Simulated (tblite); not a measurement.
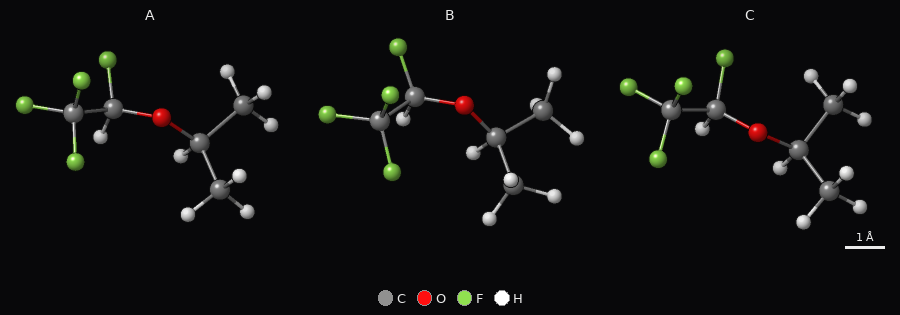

3 geometries from one relaxation of C5H8F4O, in shuffled order. The picture is a ball-and-stick view, seen at a tilt.

All numbers below come from tblite, GFN2-xTB geometry optimisation, gas phase. 

> Put them in the order of the run, from the start to the converged end.

B, A, C. They are steps 0, 68, 178, at +23.0 kcal/mol, +1.73 kcal/mol relative to the last. The atom that moves furthest after the best rigid fit is an H atom (1.20 Å). By element the largest moves are H 1.20 Å, F 0.94 Å, O 0.74 Å, C 0.44 Å. Some distances before and after: C–O 1.360 → 1.445 Å, C–F 1.399 → 1.336 Å, C–F 1.376 → 1.327 Å, C–H 1.130 → 1.086 Å. Bond angles that change, for instance: C–C–O 113.2° → 105.9°, O–C–F 118.7° → 112.7°, C–C–H 103.2° → 108.7°. Groups turn about C–O by about 45°, C–C by about 40°, C–C by about 40°. Over 178 geometry steps the energy falls by 23.0 kcal/mol.

The GFN2-xTB geometry optimisation behind this (18 atoms in its input) took 3.5 s of wall time on one thread of Intel Xeon at 2.5 GHz, with a peak memory of 0.18 GiB. The host was shared with other jobs.
